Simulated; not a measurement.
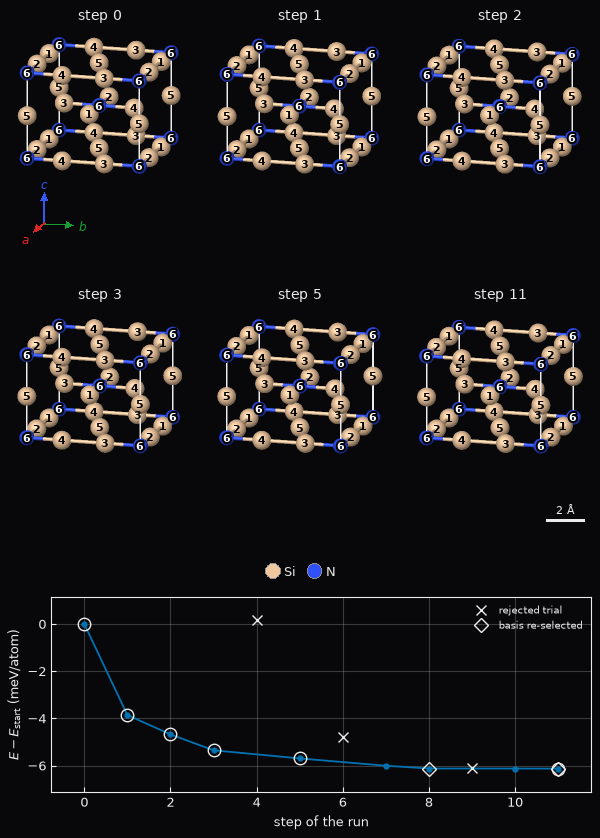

Frames of a relaxation of crystalline Si₅N (a generated structure, set up in I4/mmm), marked on the history of the run. A ball-and-stick model of the conventional cell (2 times the calculation's cell), seen slightly off an axis. Lengths and directions refer to the drawn axes.

These are results of an electronic-structure code, DFT PBE, scalar-relativistic, plane waves, PAW, not measurements. (plane-wave cutoff 420 eV; k-point mesh 10 × 10 × 10; occupations gaussian; smearing width 0.1 eV; no spin polarisation; cell and atoms relaxed; force threshold 0.01 eV/Å; at most 80 steps)

**What happens along the run?**

After 6 accepted moves (11 points after the start) the energy has fallen by 6.1 meV per atom. The largest force component goes from 0.23 to 0.00069 eV/Å. Pressure: 0.38 GPa at the start and 0.01 GPa at the end. The line search rejected the trial steps at points 4, 6, 9 of the run, counted from 0. The SCF was repeated twice at an unchanged geometry on a basis and grid sized afresh for the cell, which shifted the energy by 0.1 meV per atom at most. The largest moves relative to the cell, 0.024 Å, are those of Si1, Si2, Si3 and Si4. Si3 goes along +b. N stays in place. The drawn cell changes as follows: a = b 6.236 → 6.358 Å (+2.0 %), c 4.723 → 4.521 Å (−4.3 %); the volume changes by −0.5 %. Near-neighbour distances that change, for instance: Si1–Si2 2.345 → 2.438 Å, Si1–N6 1.945 → 1.960 Å. The space group stays I4/mmm (No. 139). Energy changes below include the shifts from bases selected anew. From step 0 to 1: volume −0.5 %, energy −3.9 meV per atom. From step 1 to 2: volume +0.5 %, energy −0.8 meV per atom. From step 2 to 3: energy −0.7 meV per atom. From step 3 to 5: volume −0.1 %, energy −0.3 meV per atom. From step 5 to 11: volume −0.3 %, energy −0.4 meV per atom.

| step | E − E(0), meV/atom | largest force component, eV/Å | pressure, GPa | volume, Å³/atom | note |
| --- | --- | --- | --- | --- | --- |
| 0 | 0.00 | 0.2272 | 0.38 | 15.302 |  |
| 1 | -3.85 | 0.0501 | 0.58 | 15.226 |  |
| 2 | -4.68 | 0.0316 | 0.09 | 15.299 |  |
| 3 | -5.35 | 0.0388 | -0.05 | 15.292 |  |
| 4 | 0.15 | 0.2598 | 0.39 | 15.116 | rejected |
| 5 | -5.69 | 0.0255 | -0.05 | 15.275 |  |
| 6 | -4.78 | 0.0804 | 0.09 | 15.168 | rejected |
| 7 | -6.00 | 0.0033 | 0.03 | 15.226 |  |
| 8 | -6.12 | 0.0027 | 0.04 | 15.226 | same geometry, new basis |
| 9 | -6.11 | 0.0050 | -0.06 | 15.243 | rejected |
| 10 | -6.12 | 0.0007 | 0.01 | 15.228 |  |
| 11 | -6.13 | 0.0007 | 0.01 | 15.228 | same geometry, new basis |

The PBE cell relaxation behind this (6 atoms in its input) took 2.5 min on one thread of Arm Neoverse V1, with a peak memory of 0.44 GiB. Launch command: `dft run input.yaml --threads 1 --pin off --max-ram 2048MiB --backend cpu --events-out ev --progress --plain --runs-dir out`. The host was shared with other jobs. The program was a development build.
